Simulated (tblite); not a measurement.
## Geometry relaxation, with input and output: C4H10Si (charge +1) (part 1 of 4)

The run: geometry relaxation of C4H10Si, charge +1, multiplicity 2. Method and program: GFN2-xTB geometry optimisation, gas phase (tblite 0.8.0).

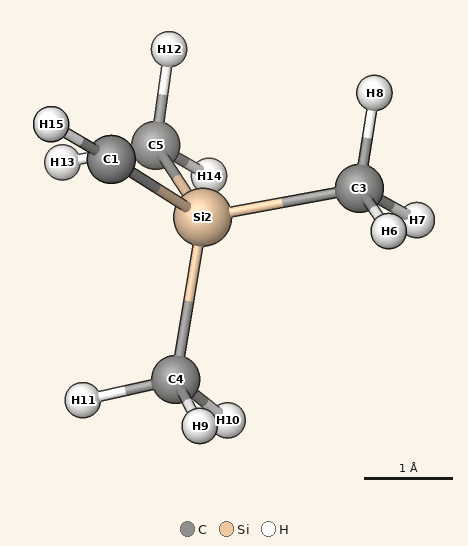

The structure as given in the input (ball-and-stick view, seen at a tilt; atoms are numbered from 1 in the order of the input).

## Input file
```
{"job": {"kind": "relax", "xc": "GFN2-xTB", "basis": "xTB"}, "charge": 1, "multiplicity": 2}
C      1.024800    -0.023200    -0.048200
Si    -0.842200     0.009700     0.011700
C     -1.489600    -0.951700    -1.439700
C     -1.378100    -0.801300     1.617200
C     -1.418900     1.782900    -0.003400
H     -1.178900    -1.993000    -1.435900
H     -2.608400    -0.934200    -1.449500
H     -1.154500    -0.482300    -2.381500
H     -1.015700    -1.865000     1.685100
H     -2.483700    -0.822100     1.724500
H     -0.975600    -0.283800     2.502100
H     -1.083500     2.278100    -0.935600
H     -1.033200     2.355700     0.859600
H     -2.508500     1.835300     0.007100
H      2.055700     0.104000    -0.022500
```

The first line tells a small driver script what to run in tblite; the rest is the geometry in Å.

Machine: 1 CPU thread, shared host.

Launch command:
```bash
OMP_NUM_THREADS=1 python <driver script> task.json out
```

## What the program printed
```
step      E/eV     max force
  0    -400.78386    2.589
  1    -401.00079    0.710
  2    -401.02350    0.261
  3    -401.03024    0.217
  4    -401.03703    0.174
  5    -401.04160    0.233
  6    -401.04586    0.202
  7    -401.04879    0.130
  8    -401.05051    0.099
  9    -401.05133    0.072
 10    -401.05180    0.049
 11    -401.05210    0.035
 12    -401.05229    0.037
 13    -401.05245    0.043
 14    -401.05260    0.034
 15    -401.05274    0.029
 16    -401.05287    0.039
 17    -401.05300    0.050
 18    -401.05313    0.045
 19    -401.05323    0.029
 20    -401.05332    0.023
 21    -401.05340    0.035
 22    -401.05349    0.040
 23    -401.05361    0.038
 24    -401.05373    0.035
 25    -401.05383    0.024
 26    -401.05393    0.034
 27    -401.05405    0.046
 28    -401.05421    0.048
 29    -401.05438    0.038
 30    -401.05456    0.041
 31    -401.05476    0.042
 32    -401.05496    0.049
 33    -401.05518    0.057
 34    -401.05538    0.048
 35    -401.05557    0.035
 36    -401.05578    0.047
 37    -401.05614    0.095
 38    -401.05745    0.232
 39    -401.05910    0.650
 40    -401.06749    1.064
 41    -401.06546    1.491
 42    -400.82271    3.650
 43    -401.06401    1.181
 44    -401.06059    1.132
 45    -401.06717    1.258
 46    -401.07196    1.440
 47    -401.10908    2.362
 48    -401.07321    1.416
 49    -401.04567    0.426
 50    -401.07589    1.413
 51    -401.12022    2.197
 52    -401.07505    1.403
 53    -401.04848    0.477
 54    -401.07651    1.634
 55    -401.05614    0.852
 56    -401.05539    0.592
 57    -401.05622    0.876
 58    -401.05633    0.911
 59    -401.04453    0.570
 60    -401.05681    0.885
 61    -401.05767    0.987
 62    -401.04451    0.584
 63    -401.05833    0.971
 64    -401.06305    1.291
 65    -401.05157    0.432
 66    -401.06289    1.250
 67    -401.08028    1.865
 68    -401.07878    2.258
 69    -401.08124    1.968
 70    -401.07993    2.016
 71    -401.08196    1.962
 72    -401.08283    1.968
 73    -401.08969    2.082
 74    -401.11196    2.508
 75    -401.12649    3.616
 76    -401.09797    2.931
 77    -401.13009    3.722
 78    -401.13309    3.356
 79    -401.14619    3.254
 80    -401.26471    3.680
 81    -401.33809    5.247
 82    -401.34000    5.822
 83    -401.52614    4.254
 84    -401.68821    4.711
 85    -401.84859    4.897
 86    -402.06255    5.507
 87    -402.20697    4.448
 88    -402.36101    4.014
 89    -402.45736    3.571
 90    -402.56635    3.337
 91    -402.66485    3.490
 92    -402.72837    3.591
 93    -402.76534    3.729
 94    -402.79886    3.778
 95    -402.84402    3.790
 96    -402.89188    3.738
 97    -402.95069    3.657
 98    -403.03070    3.591
 99    -403.16433    3.639
100    -403.38011    3.860
101    -403.65379    4.078
102    -403.90890    3.795
103    -404.07087    3.117
104    -404.19125    2.940
105    -404.34519    2.636
106    -404.59766    1.823
107    -404.72866    1.525
108    -404.84012    1.113
109    -404.87921    0.962
110    -404.92231    0.936
111    -404.96990    0.798
112    -404.99817    0.531
113    -405.01447    0.425
114    -405.02664    0.371
115    -405.04024    0.328
116    -405.04986    0.264
117    -405.05755    0.199
118    -405.06177    0.147
119    -405.06451    0.142
120    -405.06619    0.140
121    -405.06713    0.188
122    -405.06792    0.189
123    -405.06913    0.214
124    -405.07065    0.214
125    -405.07234    0.185
126    -405.07418    0.143
127    -405.07646    0.160
128    -405.07938    0.178
129    -405.08255    0.179
130    -405.08519    0.150
131    -405.08705    0.116
132    -405.08841    0.097
133    -405.08962    0.096
134    -405.09074    0.086
135    -405.09157    0.070
136    -405.09213    0.060
137    -405.09255    0.055
138    -405.09294    0.076
139    -405.09330    0.079
140    -405.09359    0.072
141    -405.09381    0.063
142    -405.09404    0.090
143    -405.09439    0.124
144    -405.09494    0.127
145    -405.09581    0.115
146    -405.09694    0.105
147    -405.09841    0.103
148    -405.10063    0.130
149    -405.10406    0.210
150    -405.10960    0.318
151    -405.11592    0.262
152    -405.12109    0.189
153    -405.11917    0.657
154    -405.12815    0.271
155    -405.13278    0.143
156    -405.14844    0.192
157    -405.15535    0.408
158    -405.16405    0.194
159    -405.17064    0.167
160    -405.17517    0.399
161    -405.18102    0.206
162    -405.18383    0.131
163    -405.18676    0.184
164    -405.18899    0.140
165    -405.19332    0.133
166    -405.19659    0.162
167    -405.20099    0.184
168    -405.20363    0.179
169    -405.20576    0.146
170    -405.20749    0.144
171    -405.20940    0.132
172    -405.21090    0.115
173    -405.21163    0.108
174    -405.21298    0.089
175    -405.21399    0.094
176    -405.21475    0.072
177    -405.21564    0.050
178    -405.21623    0.044
179    -405.21662    0.039
180    -405.21696    0.048
181    -405.21717    0.026
182    -405.21726    0.030
183    -405.21733    0.021
184    -405.21741    0.019
185    -405.21753    0.026
186    -405.21770    0.039
187    -405.21800    0.042
188    -405.21853    0.056
189    -405.21955    0.100
190    -405.22112    0.212
191    -405.22408    0.183
192    -405.23169    0.152
193    -405.23150    0.229
194    -405.23438    0.317
195    -405.23753    0.140
196    -405.23928    0.063
197    -405.24077    0.317
198    -405.24293    0.075
199    -405.24377    0.066
200    -405.24442    0.131
201    -405.24488    0.069
202    -405.24532    0.043
203    -405.24615    0.066
204    -405.24686    0.071
205    -405.24743    0.088
206    -405.24892    0.096
207    -405.25074    0.161
208    -405.25198    0.153
209    -405.25458    0.113
210    -405.25616    0.094
211    -405.25729    0.059
212    -405.25784    0.073
213    -405.25815    0.051
214    -405.25835    0.052
215    -405.25853    0.035
216    -405.25867    0.034
217    -405.25878    0.029
218    -405.25894    0.039
219    -405.25904    0.040
220    -405.25911    0.032
221    -405.25918    0.022
222    -405.25926    0.021
223    -405.25936    0.016
224    -405.25947    0.021
225    -405.25960    0.032
226    -405.25971    0.043
227    -405.25987    0.033
228    -405.25997    0.015
229    -405.25999    0.011
230    -405.26001    0.008
231    -405.22519    0.848
232    -405.25049    0.426
233    -405.25898    0.282
234    -405.26023    0.175
235    -405.26110    0.074
236    -405.26121    0.041
237    -405.26126    0.011
238    -405.26127    0.009
```

## Trajectory as extended XYZ (Å, eV, eV/Å), 53 of the 239 frames kept, from step=0 to step=238
```
15
Properties=species:S:1:pos:R:3:forces:R:3 step=0 energy=-400.78386
C     1.0248   -0.0232   -0.0482   -2.5870  -0.0530   0.0780
Si   -0.8422    0.0097    0.0117    1.8170  -0.2290   0.3230
C    -1.4896   -0.9517   -1.4397   -1.0920  -0.3850  -1.5640
C    -1.3781   -0.8013    1.6172   -0.2350  -1.4210   1.6340
C    -1.4189    1.7829   -0.0034    0.0580   1.8010  -0.2720
H    -1.1789   -1.9930   -1.4359    0.0370   0.0830   0.0010
H    -2.6084   -0.9342   -1.4495    0.8610   0.0160   0.0980
H    -1.1545   -0.4823   -2.3815   -0.1480  -0.3220   0.4010
H    -1.0157   -1.8650    1.6851   -0.3740   1.0300  -0.1510
H    -2.4837   -0.8221    1.7245    0.7060   0.0880  -0.2790
H    -0.9756   -0.2838    2.5021   -0.1430  -0.1330  -0.4360
H    -1.0835    2.2781   -0.9356   -0.1390  -0.1650   0.5780
H    -1.0332    2.3557    0.8596   -0.1940  -0.2990  -0.5000
H    -2.5085    1.8353    0.0071    0.1100  -0.1420   0.0760
H     2.0557    0.1040   -0.0225    1.3220   0.1300   0.0130
15
Properties=species:S:1:pos:R:3:forces:R:3 step=5 energy=-401.04160
C     0.9883   -0.0095   -0.0374   -0.1140   0.0570   0.0390
Si   -0.8031   -0.0064    0.0309   -0.2140   0.0530  -0.0760
C    -1.5097   -0.9662   -1.4816    0.0280   0.0430   0.0340
C    -1.3788   -0.8360    1.6691    0.0670   0.0020  -0.0570
C    -1.4193    1.8293   -0.0144    0.0820  -0.0500  -0.0100
H    -1.1772   -1.9975   -1.4455   -0.0220  -0.0050  -0.0700
H    -2.5966   -0.9318   -1.4447    0.0670  -0.0010  -0.0070
H    -1.1596   -0.4977   -2.3952   -0.0470  -0.0810  -0.0360
H    -1.0258   -1.8598    1.6897   -0.0250  -0.0350   0.1120
H    -2.4642   -0.8191    1.7053    0.0120  -0.0050  -0.0030
H    -0.9749   -0.2844    2.5086   -0.0140  -0.0620   0.0980
H    -1.0790    2.3014   -0.9294   -0.0280   0.0660   0.0550
H    -1.0349    2.3645    0.8470   -0.0160   0.0490  -0.0590
H    -2.5068    1.8235    0.0139    0.0670  -0.0250  -0.0070
H     2.0517    0.0987   -0.0256    0.1560  -0.0080  -0.0140
15
Properties=species:S:1:pos:R:3:forces:R:3 step=9 energy=-401.05133
C     0.9786    0.0086   -0.0262    0.0210   0.0430   0.0100
Si   -0.8188   -0.0056    0.0278    0.0720   0.0000  -0.0050
C    -1.5061   -0.9672   -1.4869   -0.0050  -0.0170  -0.0150
C    -1.3700   -0.8403    1.6755   -0.0120   0.0080  -0.0210
C    -1.4107    1.8326   -0.0181   -0.0010   0.0210   0.0150
H    -1.1801   -2.0009   -1.4604   -0.0020  -0.0140  -0.0030
H    -2.5911   -0.9315   -1.4452   -0.0200  -0.0150  -0.0220
H    -1.1677   -0.5138   -2.4117   -0.0040   0.0040  -0.0140
H    -1.0308   -1.8697    1.7105    0.0110   0.0220   0.0310
H    -2.4565   -0.8196    1.6995    0.0020  -0.0090   0.0440
H    -0.9766   -0.2955    2.5272   -0.0150  -0.0480  -0.0100
H    -1.0795    2.3241   -0.9251   -0.0100  -0.0140  -0.0180
H    -1.0352    2.3791    0.8383    0.0210   0.0060   0.0290
H    -2.4968    1.8165    0.0148    0.0010   0.0260  -0.0220
H     2.0511    0.0925   -0.0292   -0.0580  -0.0130   0.0020
15
Properties=species:S:1:pos:R:3:forces:R:3 step=14 energy=-401.05260
C     0.9782    0.0204   -0.0228   -0.0030   0.0190   0.0010
Si   -0.8171   -0.0066    0.0263   -0.0330   0.0030  -0.0050
C    -1.5070   -0.9694   -1.4906   -0.0050  -0.0010  -0.0030
C    -1.3709   -0.8408    1.6742   -0.0080  -0.0120   0.0270
C    -1.4087    1.8364   -0.0166    0.0000  -0.0080  -0.0040
H    -1.1807   -2.0038   -1.4631   -0.0040   0.0150  -0.0030
H    -2.5931   -0.9349   -1.4498    0.0120  -0.0100  -0.0110
H    -1.1697   -0.5158   -2.4166   -0.0050  -0.0080   0.0100
H    -1.0287   -1.8688    1.7171   -0.0010   0.0030  -0.0180
H    -2.4572   -0.8215    1.7064    0.0050  -0.0100   0.0080
H    -0.9781   -0.3029    2.5297    0.0040   0.0130  -0.0050
H    -1.0802    2.3245   -0.9272    0.0110  -0.0110   0.0150
H    -1.0313    2.3816    0.8413   -0.0010  -0.0140  -0.0200
H    -2.4952    1.8210    0.0116    0.0150   0.0170   0.0070
H     2.0494    0.0898   -0.0292    0.0120   0.0030   0.0030
15
Properties=species:S:1:pos:R:3:forces:R:3 step=18 energy=-401.05313
C     0.9762    0.0318   -0.0209   -0.0220  -0.0020   0.0020
Si   -0.8217   -0.0083    0.0262    0.0160  -0.0070   0.0080
C    -1.5084   -0.9703   -1.4924    0.0040   0.0030   0.0080
C    -1.3727   -0.8422    1.6776    0.0140   0.0140  -0.0220
C    -1.4075    1.8360   -0.0168    0.0030  -0.0070  -0.0020
H    -1.1810   -2.0037   -1.4646    0.0080  -0.0070  -0.0030
H    -2.5941   -0.9397   -1.4556   -0.0100   0.0000  -0.0010
H    -1.1709   -0.5171   -2.4180    0.0050   0.0030  -0.0040
H    -1.0266   -1.8690    1.7149   -0.0040  -0.0020   0.0020
H    -2.4588   -0.8255    1.7134    0.0070  -0.0080   0.0050
H    -0.9771   -0.3021    2.5303    0.0010   0.0010   0.0020
H    -1.0762    2.3213   -0.9270    0.0170   0.0010  -0.0050
H    -1.0278    2.3794    0.8402    0.0120   0.0000   0.0010
H    -2.4934    1.8288    0.0118   -0.0070   0.0010   0.0050
H     2.0499    0.0896   -0.0281   -0.0440   0.0100   0.0040
15
Properties=species:S:1:pos:R:3:forces:R:3 step=23 energy=-401.05361
C     0.9668    0.0411   -0.0185    0.0020  -0.0170  -0.0030
Si   -0.8287   -0.0117    0.0265   -0.0260   0.0120  -0.0160
C    -1.5096   -0.9719   -1.4944   -0.0060  -0.0070  -0.0110
C    -1.3711   -0.8420    1.6781   -0.0160  -0.0200   0.0280
C    -1.4051    1.8363   -0.0177    0.0060   0.0070   0.0030
H    -1.1785   -2.0048   -1.4673   -0.0040   0.0070  -0.0010
H    -2.5961   -0.9438   -1.4610    0.0090  -0.0050  -0.0020
H    -1.1706   -0.5175   -2.4194   -0.0010   0.0010   0.0070
H    -1.0252   -1.8690    1.7145    0.0130   0.0010   0.0070
H    -2.4570   -0.8310    1.7205   -0.0060   0.0070  -0.0030
H    -0.9754   -0.3018    2.5309    0.0060  -0.0030  -0.0060
H    -1.0673    2.3182   -0.9278   -0.0090  -0.0040   0.0050
H    -1.0201    2.3770    0.8390    0.0020  -0.0030  -0.0020
H    -2.4915    1.8357    0.0130    0.0210   0.0030  -0.0080
H     2.0391    0.0944   -0.0256    0.0080   0.0210   0.0030
15
Properties=species:S:1:pos:R:3:forces:R:3 step=27 energy=-401.05405
C     0.9565    0.0433   -0.0174    0.0040  -0.0160  -0.0030
Si   -0.8403   -0.0138    0.0245    0.0310  -0.0220   0.0260
C    -1.5117   -0.9745   -1.4979    0.0020   0.0100   0.0120
C    -1.3725   -0.8448    1.6814    0.0070   0.0090  -0.0180
C    -1.4006    1.8378   -0.0177    0.0080  -0.0110  -0.0030
H    -1.1764   -2.0056   -1.4700   -0.0070  -0.0050  -0.0090
H    -2.5978   -0.9495   -1.4672   -0.0130  -0.0130  -0.0160
H    -1.1697   -0.5162   -2.4193   -0.0060  -0.0030  -0.0110
H    -1.0201   -1.8694    1.7162   -0.0050  -0.0070   0.0070
H    -2.4579   -0.8350    1.7276   -0.0060  -0.0070   0.0090
H    -0.9718   -0.3020    2.5301   -0.0020   0.0020   0.0040
H    -1.0601    2.3141   -0.9290   -0.0010   0.0190  -0.0030
H    -1.0106    2.3742    0.8390   -0.0010   0.0120  -0.0010
H    -2.4862    1.8437    0.0120   -0.0050   0.0130   0.0020
H     2.0288    0.1068   -0.0216   -0.0070   0.0210   0.0050
15
Properties=species:S:1:pos:R:3:forces:R:3 step=32 energy=-401.05496
C     0.9378    0.0416   -0.0158    0.0240   0.0110  -0.0060
Si   -0.8582   -0.0270    0.0272   -0.0090   0.0230  -0.0420
C    -1.5181   -0.9788   -1.5045   -0.0160  -0.0170  -0.0150
C    -1.3739   -0.8508    1.6876   -0.0080  -0.0080   0.0230
C    -1.3867    1.8403   -0.0195   -0.0030   0.0120  -0.0030
H    -1.1756   -2.0082   -1.4815   -0.0020   0.0000   0.0000
H    -2.6051   -0.9681   -1.4887   -0.0010   0.0090   0.0060
H    -1.1723   -0.5162   -2.4233   -0.0080   0.0050   0.0130
H    -1.0133   -1.8730    1.7258   -0.0240  -0.0030   0.0010
H    -2.4592   -0.8477    1.7479    0.0080  -0.0120   0.0070
H    -0.9662   -0.3032    2.5302   -0.0140   0.0050   0.0060
H    -1.0435    2.3141   -0.9315    0.0170  -0.0140   0.0040
H    -0.9893    2.3735    0.8362    0.0040  -0.0100  -0.0070
H    -2.4725    1.8656    0.0107    0.0100  -0.0250   0.0090
H     2.0060    0.1473   -0.0102    0.0220   0.0240   0.0040
15
Properties=species:S:1:pos:R:3:forces:R:3 step=37 energy=-401.05614
C     0.9213    0.0475   -0.0168   -0.0060   0.0410  -0.0050
Si   -0.8774   -0.0402    0.0207    0.0080  -0.0700   0.0630
C    -1.5311   -0.9878   -1.5145    0.0080   0.0210   0.0200
C    -1.3772   -0.8577    1.6966   -0.0060   0.0120  -0.0340
C    -1.3678    1.8430   -0.0228    0.0280  -0.0240   0.0040
H    -1.1765   -2.0136   -1.4962   -0.0190   0.0040  -0.0030
H    -2.6182   -0.9882   -1.5129    0.0020   0.0060   0.0220
H    -1.1796   -0.5139   -2.4254   -0.0150  -0.0060  -0.0110
H    -1.0139   -1.8792    1.7371    0.0110   0.0190  -0.0040
H    -2.4608   -0.8682    1.7761   -0.0080   0.0260  -0.0300
H    -0.9652   -0.3017    2.5327   -0.0070  -0.0130  -0.0200
H    -1.0151    2.3086   -0.9348   -0.0060  -0.0060  -0.0100
H    -0.9595    2.3687    0.8315    0.0110  -0.0060   0.0130
H    -2.4528    1.8825    0.0126    0.0150  -0.0240  -0.0100
H     1.9835    0.2095    0.0069   -0.0160   0.0210   0.0060
```

Cost: the GFN2-xTB geometry optimisation behind this (15 atoms in its input) took 2.3 s of wall time on one thread of Intel Xeon Platinum 8259CL. The machine was shared, so the time is rough.
